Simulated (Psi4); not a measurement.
Energy and gradient calculation, with input and output: CH₆Al (charge −1)

System: CH₆Al, charge −1, SMILES [CH3][AlH3-].
Method: HF/STO-3G, RHF (Psi4 1.11).

The geometry comes from this level: GFN2-xTB.

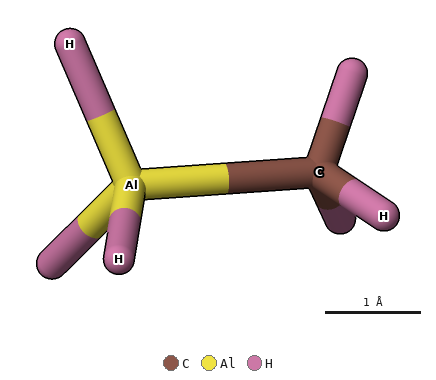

*The structure as given in the input (stick view, seen at a tilt). Sticks mark near contacts.*

The input (ch6al.json):
```
{
  "schema_name": "qcschema_input",
  "schema_version": 1,
  "molecule": {
    "schema_name": "qcschema_molecule",
    "schema_version": 2,
    "symbols": ["C", "Al", "H", "H", "H", "H", "H", "H"],
    "geometry": [-0.35029853, 0.20953283, -1.97979047, 0.32051645, -0.19261978, 1.81988185, -0.98607799, -1.54271572, -2.90303507, 1.32401771, 0.81326253, -3.05659421, -1.81562996, 1.61851263, -2.42075806, -1.50357949, 1.7001488, 3.41388473, 3.25412728, 0.48342974, 2.44281117, -0.24305657, -3.08956993, 2.68361897],
    "molecular_charge": -1,
    "molecular_multiplicity": 1,
    "fix_symmetry": "c1"
  },
  "driver": "gradient",
  "model": {
    "method": "hf",
    "basis": "STO-3G"
  },
  "keywords": {
    "puream": true,
    "e_convergence": 1e-09,
    "d_convergence": 1e-08,
    "scf_type": "pk"
  }
}
```

Command:
```bash
psi4 --qcschema ch6al.json -n 1 --memory 1600MB
```

What the program printed:
```
Psi4 1.11 release

gradient() will perform analytic gradient computation.

   => Loading Basis Set <=

    Name: STO-3G
    Role: ORBITAL
    Keyword: BASIS

         ---------------------------------------------------------
                                   SCF
                              RHF Reference
                        1 Threads,   1525 MiB Core
         ---------------------------------------------------------

  ==> Geometry <==

    Molecular point group: c1
    Full point group: C1

    Geometry (in Bohr), charge = -1, multiplicity = 1:

       Center              X                  Y                   Z               Mass
    ------------   -----------------  -----------------  -----------------  -----------------
         C           -0.449668481905     0.269491504504    -2.546251977083    12.000000000000
         AL           0.221146498095    -0.132661105496     1.253420342917    26.981538530000
         H           -1.085447941905    -1.482757045496    -3.469496577083     1.007825032230
         H            1.224647758095     0.873221204504    -3.623055717083     1.007825032230
         H           -1.914999911905     1.678471304504    -2.987219567083     1.007825032230
         H           -1.602949441905     1.760107474504     2.847423222917     1.007825032230
         H            3.154757328095     0.543388414504     1.876349662917     1.007825032230
         H           -0.342426521905    -3.029611255496     2.117157462917     1.007825032230

  Running in c1 symmetry.

  Rotational constants: A =      1.66058  B =      0.30813  C =      0.30812 [cm^-1]
  Rotational constants: A =  49782.87338  B =   9237.51988  C =   9237.17187 [MHz]
  Nuclear repulsion =   55.134487704019030

  Charge       = -1
  Multiplicity = 1
  Electrons    = 26
  Nalpha       = 13
  Nbeta        = 13

  ==> Algorithm <==

  SCF Algorithm Type is PK.
  DIIS enabled.
  MOM disabled.
  Fractional occupation disabled.
  Guess Type is SAD.
  Energy threshold   = 1.00e-09
  Density threshold  = 1.00e-08
  Integral threshold = 1.00e-12

  ==> Primary Basis <==

  Basis Set: STO-3G
    Blend: STO-3G
    Number of shells: 14
    Number of basis functions: 20
    Number of Cartesian functions: 20
    Spherical Harmonics?: true
    Max angular momentum: 1

  ==> Integral Setup <==

  Using in-core PK algorithm.
   Calculation information:
      Number of atoms:                   8
      Number of AO shells:              14
      Number of primitives:             42
      Number of atomic orbitals:        20
      Number of basis functions:        20

      Integral cutoff                 1.00e-12
      Number of threads:                 1

  Performing in-core PK
  Using 44310 doubles for integral storage.
  We computed 5457 shell quartets total.
  Whereas there are 5565 unique shell quartets.

  ==> DiskJK: Disk-Based J/K Matrices <==

    J tasked:                  Yes
    K tasked:                  Yes
    wK tasked:                  No
    Memory [MiB]:             1144
    Schwarz Cutoff:          1E-12

  Minimum eigenvalue in the overlap matrix is 2.4021031366E-01.
  Reciprocal condition number of the overlap matrix is 1.0734325413E-01.
    Using symmetric orthogonalization.

  ==> Pre-Iterations <==

  SCF Guess: Superposition of Atomic Densities via on-the-fly atomic UHF (no occupation information).

   -------------------------
    Irrep   Nso     Nmo
   -------------------------
     A         20      20
   -------------------------
    Total      20      20
   -------------------------

  ==> Iterations <==

                        Total Energy        Delta E     RMS |[F,P]|

   @RHF iter SAD:  -277.22388655015743   -2.77224e+02   0.00000e+00
   @RHF iter   1:  -279.74496862097607   -2.52108e+00   5.86486e-03 ADIIS/DIIS
   @RHF iter   2:  -279.75563347146488   -1.06649e-02   1.42330e-03 ADIIS/DIIS
   @RHF iter   3:  -279.75638339834876   -7.49927e-04   4.12268e-04 ADIIS/DIIS
   @RHF iter   4:  -279.75646530120861   -8.19029e-05   4.03045e-05 DIIS
   @RHF iter   5:  -279.75646611427680   -8.13068e-07   7.72310e-06 DIIS
   @RHF iter   6:  -279.75646613763138   -2.33546e-08   5.87851e-07 DIIS
   @RHF iter   7:  -279.75646613777155   -1.40176e-10   5.42676e-08 DIIS
   @RHF iter   8:  -279.75646613777315   -1.59162e-12   7.05127e-09 DIIS
  Energy and wave function converged.

  ==> Post-Iterations <==

    Orbital Energies [Eh]
    ---------------------

    Doubly Occupied:

       1A    -57.475016     2A    -10.703229     3A     -4.401927
       4A     -2.631420     5A     -2.631419     6A     -2.631183
       7A     -0.634695     8A     -0.263314     9A     -0.263219
      10A     -0.247394    11A     -0.072533    12A     -0.060599
      13A     -0.060478

    Virtual:

      14A      0.781316    15A      0.862865    16A      0.863059
      17A      0.881834    18A      0.990229    19A      0.990448
      20A      0.995007

    Final Occupation by Irrep:
              A
    DOCC [    13 ]
    NA   [    13 ]
    NB   [    13 ]

  @RHF Final Energy:  -279.75646613777315

   => Energetics <=

    Nuclear Repulsion Energy =             55.1344877040190298
    One-Electron Energy =                -505.6290504676298951
    Two-Electron Energy =                 170.7380966258376986
    Total Energy =                       -279.7564661377731454

Computation Completed

Properties will be evaluated at   0.000000,   0.000000,   0.000000 [a0]

Properties computed using the SCF density matrix

 Multipole Moments:

 ------------------------------------------------------------------------------------
     Multipole            Electronic (a.u.)      Nuclear  (a.u.)        Total (a.u.)
 ------------------------------------------------------------------------------------

 L = 1.  Multiply by 2.5417464519 to convert [e a0] to [Debye]
 Dipole X            :          0.2306120           -0.3895251           -0.1589132
 Dipole Y            :         -0.1389333            0.2351748            0.0962414
 Dipole Z            :          1.3251950           -2.2218889           -0.8966939
 Magnitude           :                                                    0.9157378

 ------------------------------------------------------------------------------------

	total time  =          2 seconds =       0.03 minutes

         ------------------------------------------------------------
                                   SCF GRAD
         ------------------------------------------------------------

  ==> Geometry <==

    Molecular point group: c1
    Full point group: C1

    Geometry (in Bohr), charge = -1, multiplicity = 1:

       Center              X                  Y                   Z               Mass
    ------------   -----------------  -----------------  -----------------  -----------------
         C           -0.449668481905     0.269491504504    -2.546251977083    12.000000000000
         AL           0.221146498095    -0.132661105496     1.253420342917    26.981538530000
         H           -1.085447941905    -1.482757045496    -3.469496577083     1.007825032230
         H            1.224647758095     0.873221204504    -3.623055717083     1.007825032230
         H           -1.914999911905     1.678471304504    -2.987219567083     1.007825032230
         H           -1.602949441905     1.760107474504     2.847423222917     1.007825032230
         H            3.154757328095     0.543388414504     1.876349662917     1.007825032230
         H           -0.342426521905    -3.029611255496     2.117157462917     1.007825032230

  Nuclear repulsion =   55.134487704019030

  ==> Basis Set <==

  Basis Set: STO-3G
    Blend: STO-3G
    Number of shells: 14
    Number of basis functions: 20
    Number of Cartesian functions: 20
    Spherical Harmonics?: true
    Max angular momentum: 1

  ==> DirectJKGrad: Integral-Direct SCF Gradients <==

    Gradient:                    1
    J tasked:                  Yes
    K tasked:                  Yes
    wK tasked:                  No
    Integrals threads:           1
    Schwarz Cutoff:          1E-12

  -Total Gradient:
     Atom            X                  Y                   Z
    ------   -----------------  -----------------  -----------------
       1       -0.003336524078     0.001796065665    -0.017876398057
       2       -0.003175772783     0.002106917525    -0.017912601568
       3       -0.003208802688    -0.008339173781    -0.005529150521
       4        0.007933543659     0.003032742352    -0.006188019096
       5       -0.007202958096     0.006929927071    -0.003161090860
       6       -0.025607674710     0.026743158226     0.024976471915
       7        0.042230302543     0.009373257348     0.011113171629
       8       -0.007632113847    -0.041642894407     0.014577616563

	total time  =          0 seconds =       0.00 minutes

    Psi4 run time: 0:00:01.49
```

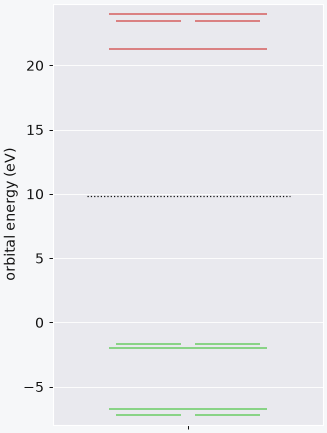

*Orbital energies near the frontier; the dotted line parts filled from empty levels, and levels within 0.02 eV of each other stand side by side.*

Highest filled −1.65 eV, lowest empty 21.26 eV, 22.91 eV apart.

Summary:

```csv
quantity,value
outcome,converged
total energy,−279.756466 hartree
basis functions,20
largest force,2.302 eV/Å
HOMO,−1.65 eV
LUMO,21.26 eV
hardware,"1 thread of AMD EPYC (Zen 3), 16 GiB of memory available, shared host"
wall time,3.9 s
peak memory,0.18 GiB
```
